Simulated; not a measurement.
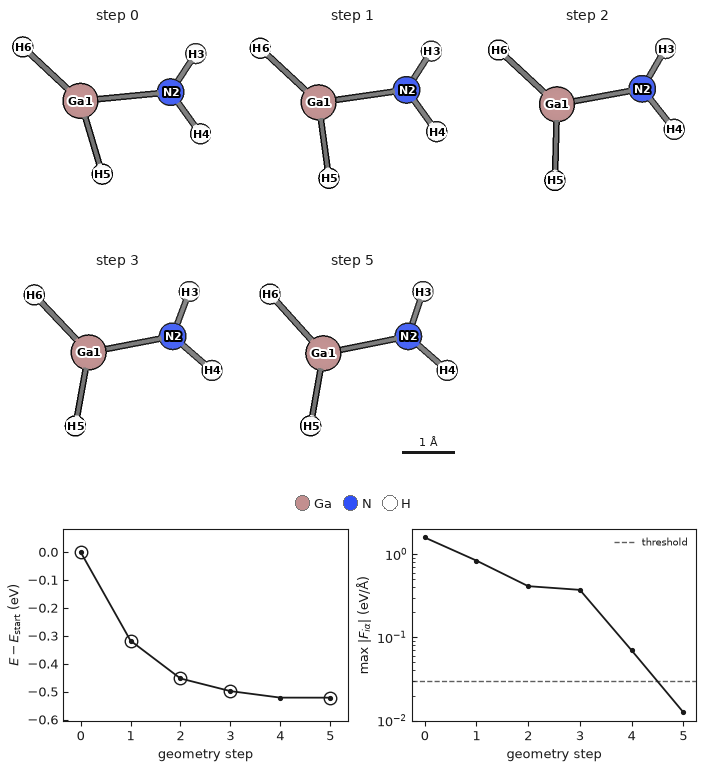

Frames of a relaxation of GaNH$_{4}$, marked on the history of the run. A ball-and-stick model, seen at a tilt.

The run was meant to prepare an end point of a later path (reaction) calculation, from a guessed geometry; whether the relaxed structure still is that end point isn't judged here.

The calculation used an electronic-structure code, RKS PBE0/def2-SVP.

Input file:
```yaml
crystal:
  periodic: [false, false, false]
  atoms:
    - { symbol: Ga, position_ang: [0.359729, 0.021484, -0.016726] }
    - { symbol: "N", position_ang: [0.975018, -0.045644, 1.744982] }
    - { symbol: H, position_ang: [0.490577, -0.112168, 2.632903] }
    - { symbol: H, position_ang: [1.974356, 0.043987, 1.869136] }
    - { symbol: H, position_ang: [1.859284, 0.170453, -0.381715] }
    - { symbol: H, position_ang: [-1.095565, -0.078112, -0.525879] }
basis:
  gaussian: { orbitals: def2-SVP }
hamiltonian:
  xc: pbe0
relax:
  f_tol: 0.03
  max_steps: 50
```

Command:
```bash
dft run input.yaml --threads 1 --pin off --max-ram 2048MiB --backend cpu --events-out ev --progress --plain --runs-dir out
```

**What happens along the run?**

The atom that moves furthest after the best rigid fit is H5 (0.58 Å). Largest moves by element: H 0.58 Å, Ga 0.21 Å, N 0.07 Å. Some distances before and after: Ga1–N2 1.867 → 1.811 Å, Ga1–H5 1.551 → 1.564 Å. Among the angles between lasting bonds that change: N2–Ga1–H5 84.7° → 116.8°, H5–Ga1–H6 147.1° → 126.5°, N2–Ga1–H6 128.2° → 116.8°. Over 5 geometry steps the energy falls by 0.521 eV. Largest force component: 1.6 eV/Å at the start, 0.013 eV/Å at the end. From step 0 to 1: H5 moves most (0.20 Å), energy −0.317 eV. From step 1 to 2: H5 moves most (0.20 Å), energy −0.135 eV. From step 2 to 3: H4 moves most (0.20 Å), energy −0.045 eV. From step 3 to 5: Ga1 moves most (0.07 Å), energy −0.024 eV.

```csv
step,"E − E(0), eV","largest force component, eV/Å"
0,0.0000,1.5899
1,-0.3173,0.8383
2,-0.4526,0.4131
3,-0.4978,0.3728
4,-0.5212,0.0699
5,-0.5213,0.0126
```

Time and hardware: the PBE0/def2-SVP relaxation behind this (6 atoms in its input) needed 13 s on one thread of Arm Neoverse V1, with a peak memory of 0.12 GiB. The host was shared with other jobs. The program was a development build.
